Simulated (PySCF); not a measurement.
# C3H5F3Ge: a tour of settings

Aim: see how C3H5F3Ge (`C=[CH][GeH2][C](F)(F)F`) answers to the choice of functional, basis, grid and SCF options.

Computed with PySCF 2.14.0, with density-fitted response routines of our own, on a single molecule in the gas phase. Atoms count from 0, in the outputs and in this text.

## Step 1: Starting geometry

12 atoms, charge 0, multiplicity 1; geometry from: GFN2-xTB.

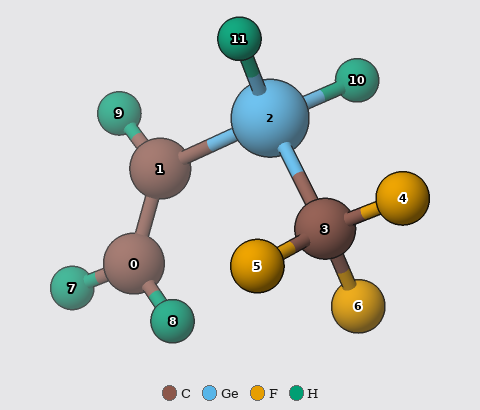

As it starts; carbon brown, germanium blue, fluorine amber, hydrogen teal, atoms numbered.

## Step 2: Nuclear shieldings: PBE0/pcSseg-1

The job: settings as JSON, then the geometry in Å.

```
{"job": {"kind": "nmr", "xc": "PBE0", "basis": "pcSseg-1"}, "charge": 0, "multiplicity": 1}
C      1.799598    -0.690470     0.470740
C      1.418549     0.541469     0.167710
Ge    -0.421258     1.070268    -0.200413
C     -1.586579    -0.559942    -0.259578
F     -2.875436    -0.248725    -0.485332
F     -1.226747    -1.416999    -1.233557
F     -1.563207    -1.263958     0.888084
H      2.832512    -0.936457     0.663747
H      1.100060    -1.508984     0.539999
H      2.156647     1.331379     0.111326
H     -1.034313     1.952398     0.848533
H     -0.598628     1.729334    -1.537285
```

With the program's defaults for keys left out, this is: GIAO PBE0/pcSseg-1 NMR shielding, non-relativistic, gas phase.

Launch:

```
$ OMP_NUM_THREADS=1 python probes_run.py task.json out
```

One launch serves the whole session: the jobs run in the order shown.

Log:

```text
coarse grid: 51216 points
cycle   1  E = -2492.7230229421  dE =  1.938e-01  |g| = 1.191e+00  |ddm| = 3.188e+00
cycle   2  E = -2492.5620589520  dE =  1.610e-01  |g| = 1.546e+00  |ddm| = 1.270e+00
cycle   3  E = -2492.8851657807  dE = -3.231e-01  |g| = 1.467e-01  |ddm| = 8.082e-01
cycle   4  E = -2492.8878677691  dE = -2.702e-03  |g| = 6.021e-02  |ddm| = 8.688e-02
cycle   5  E = -2492.8882482725  dE = -3.805e-04  |g| = 6.066e-03  |ddm| = 3.198e-02
cycle   6  E = -2492.8882549699  dE = -6.697e-06  |g| = 1.618e-03  |ddm| = 6.697e-03
final grid: 108336 points
cycle   7  E = -2492.8882680648  dE =  7.442e-07  |g| = 2.385e-03  |ddm| = 3.331e-03
cycle   8  E = -2492.8882653538  dE =  2.711e-06  |g| = 4.053e-03  |ddm| = 4.662e-03
cycle   9  E = -2492.8882694799  dE = -4.126e-06  |g| = 2.687e-04  |ddm| = 2.932e-03
cycle  10  E = -2492.8882694972  dE = -1.730e-08  |g| = 5.320e-05  |ddm| = 2.386e-04
cycle  11  E = -2492.8882694976  dE = -3.693e-10  |g| = 6.436e-06  |ddm| = 2.948e-05
converged SCF energy = -2492.8882694976

GIAO shielding tensors (ppm)
atom      isotropic    diamagn.    paramagn.     s11        s22        s33       span
  0 C       40.598     255.311    -214.713    -85.274     40.902    166.165    251.439
  1 C       53.976     259.494    -205.519    -58.052     50.659    169.320    227.372
  2 Ge    1496.858    2754.184   -1257.326   1423.909   1486.220   1580.446    156.537
  3 C       46.173     246.996    -200.823     40.831     41.989     55.697     14.866
  4 F      234.698     472.231    -237.534    139.561    237.052    327.479    187.918
  5 F      237.089     475.953    -238.864    138.307    246.716    326.244    187.937
  6 F      236.753     476.180    -239.427    136.344    247.868    326.048    189.703
  7 H       24.981      28.700      -3.719     22.093     24.203     28.648      6.555
  8 H       25.093      32.713      -7.620     22.130     23.121     30.029      7.898
  9 H       25.442      30.352      -4.910     23.578     24.939     27.810      4.232
 10 H       27.215      28.103      -0.888     20.908     22.351     38.387     17.479
 11 H       27.276      28.134      -0.858     20.927     22.458     38.442     17.514
```

Run time: 32 s. Hardware: 1 thread of Arm Neoverse N1, shared host; peak memory 0.72 GiB.

Shifts follow as δ = σ(reference) − σ, with reference shieldings (ppm) from runs at the same level and on the same kind of geometry: ¹H TMS 31.72, ¹³C TMS 186.9, ¹⁹F CFCl3 170.9, ⁷³Ge GeMe4 1331. The references are single molecules in the gas phase, so shifts against H2O, NH3, PH3, H3PO4 or CFCl3 are not on the usual liquid scales and can be off by tens of ppm. Atoms listed in one row are averaged.

| atoms | environment | σ (ppm) | δ (ppm) |
| --- | --- | --- | --- |
| C0 | terminal =CH2 carbon | 40.6 | 146.3 |
| C3 | CF3 carbon | 46.2 | 140.8 |
| C1 | alkene CH | 54.0 | 132.9 |
| H7 | hydrogen on a terminal =CH2 carbon | 24.98 | 6.74 |
| H8 | hydrogen on a terminal =CH2 carbon | 25.09 | 6.62 |
| H9 | hydrogen on an alkene CH | 25.44 | 6.27 |
| H10, H11 | hydrogen on a germanium bonded to 2 C | 27.25 | 4.47 |
| Ge2 | germanium bonded to 2 C, 2 H | 1497 | -166 |
| F4, F5, F6 | fluorine of a CF3 group | 236.2 | -65.2 |

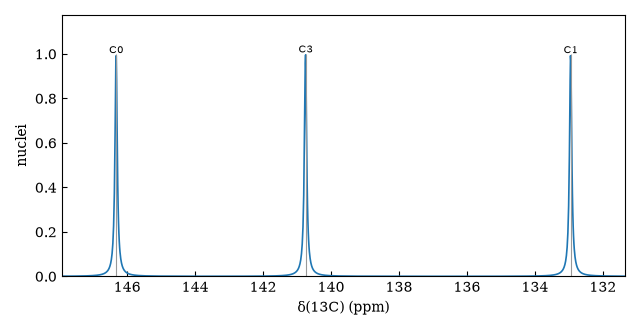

¹³C lines at the computed shifts, without couplings. Lines are broadened to a width of 0.08 ppm (Lorentzian).

Charges from the same density, by scheme (e):

| atoms | Mulliken | IAO | Hirshfeld | ESP fit |
| --- | --- | --- | --- | --- |
| C0 | -0.12 | -0.27 | -0.08 | -0.37 |
| C1 | -0.52 | -0.39 | -0.13 | -0.24 |
| Ge2 | 0.51 | 0.62 | 0.33 | 0.26 |
| C3 | 0.53 | 0.58 | 0.17 | 0.35 |
| F4, F5, F6 | -0.27 | -0.28 | -0.10 | -0.16 |

Mulliken charges:

| atom | value (e) |
| --- | --- |
| C0 | -0.12 |
| C1 | -0.52 |
| Ge2 | 0.51 |
| C3 | 0.53 |
| F4 | -0.27 |
| F5 | -0.27 |
| F6 | -0.27 |
| H7 | 0.13 |
| H8 | 0.13 |
| H9 | 0.13 |
| H10 | 0.01 |
| H11 | 0.01 |

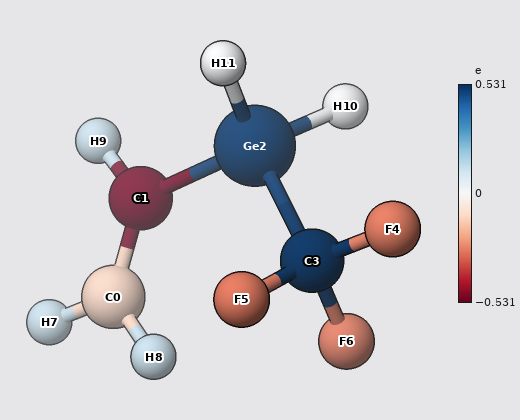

Mulliken charges, as colours on the atoms.

Mayer bond orders: C0–C1 1.96, C1–Ge2 0.91, Ge2–C3 0.80, C3–F4 0.96, C3–F5 0.95, C3–F6 0.95.

## Step 3: TDDFT and polarisability: PBE0/def2-SVPD

Settings changed since step 2:

```diff
@@ -1,2 +1,2 @@
-{"job": {"kind": "nmr", "xc": "PBE0", "basis": "pcSseg-1"}, "charge": 0, "multiplicity": 1}
+{"job": {"kind": "uv", "xc": "PBE0", "basis": "def2-SVPD", "nstates": 6, "ntriplets": 2}, "charge": 0, "multiplicity": 1}
 C      1.799598    -0.690470     0.470740
```

Level: TDDFT PBE0/def2-SVPD, vertical, gas phase, core orbitals frozen in the response.

Log:

```text
coarse grid: 51216 points
cycle   1  E = -2492.4606320132  dE =  2.174e-01  |g| = 8.774e-01  |ddm| = 4.582e+00
cycle   2  E = -2492.3244391699  dE =  1.362e-01  |g| = 1.278e+00  |ddm| = 1.966e+00
cycle   3  E = -2492.5918886545  dE = -2.674e-01  |g| = 7.514e-02  |ddm| = 1.182e+00
cycle   4  E = -2492.5925712690  dE = -6.826e-04  |g| = 3.388e-02  |ddm| = 1.223e-01
cycle   5  E = -2492.5927361055  dE = -1.648e-04  |g| = 4.935e-03  |ddm| = 4.239e-02
cycle   6  E = -2492.5927408505  dE = -4.745e-06  |g| = 1.988e-03  |ddm| = 8.287e-03
final grid: 108336 points
cycle   7  E = -2492.5927449375  dE =  2.007e-06  |g| = 3.423e-03  |ddm| = 7.024e-03
cycle   8  E = -2492.5927381706  dE =  6.767e-06  |g| = 6.101e-03  |ddm| = 1.084e-02
cycle   9  E = -2492.5927480192  dE = -9.849e-06  |g| = 1.620e-04  |ddm| = 6.955e-03
cycle  10  E = -2492.5927480247  dE = -5.509e-09  |g| = 2.617e-05  |ddm| = 1.755e-04
cycle  11  E = -2492.5927480248  dE = -1.014e-10  |g| = 6.619e-06  |ddm| = 2.690e-05
converged SCF energy = -2492.5927480248

Static polarisability (au): isotropic 68.665, principal 56.112 68.541 81.341

Singlet excitations
state   eV       nm        f      main configurations
  1   6.8004    182.3   0.00135   H-1->L 0.84, H-2->L 0.14
  2   7.3245    169.3   0.33005   H->L 0.88
  3   7.5727    163.7   0.01285   H->L+1 0.52, H->L+2 0.15, H-2->L 0.15
  4   7.6237    162.6   0.00222   H-2->L 0.46, H->L+1 0.32, H->L+2 0.13
  5   7.6555    162.0   0.04230   H->L+2 0.61, H-2->L 0.23
  6   8.0405    154.2   0.01116   H->L+3 0.81, H->L+1 0.12

Triplet excitations (Tamm-Dancoff, eV): 4.3294 6.2360
```

Run time: 51 s. Hardware: 1 thread of Arm Neoverse N1, shared host; peak memory 0.86 GiB.

Frontier orbitals and where they lie:

| orbital | eV | atoms |
| --- | --- | --- |
| HOMO−3 | -10.34 | Ge2 38 %, H10 21 %, H11 21 % |
| HOMO−2 | -9.58 | Ge2 26 %, C3 11 %, C1 11 % |
| HOMO−1 | -9.16 | C1 22 %, Ge2 18 %, C3 14 % |
| HOMO | -8.40 | C1 38 %, C0 37 %, Ge2 8 % |
| LUMO | -0.72 | C0 37 %, C1 33 %, Ge2 10 % |
| LUMO+1 | 0.40 | Ge2 45 %, C1 11 %, H11 10 % |
| LUMO+2 | 0.43 | Ge2 40 %, H11 13 %, H10 11 % |

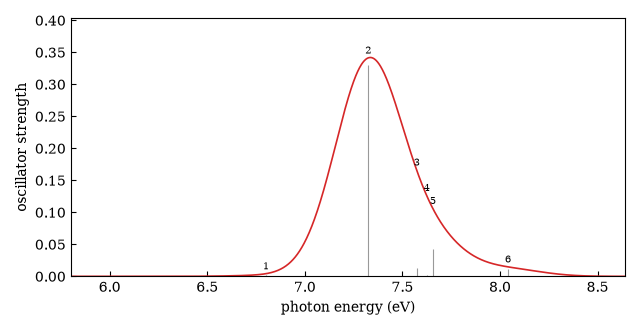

Absorption spectrum from the 6 singlet states computed; above the last one it falls off for lack of states. Lines are broadened to a width of 0.40 eV (Gaussian).

Further results of this job:

| property | computed |
| --- | --- |
| dipole moment (D) | 2.72 |
| polarisability (Å³) | 10.18 |
| HOMO–LUMO gap (eV) | 7.68 |
| −ε(HOMO) (eV) | 8.40 |

(Continued in part 2 of 2.)
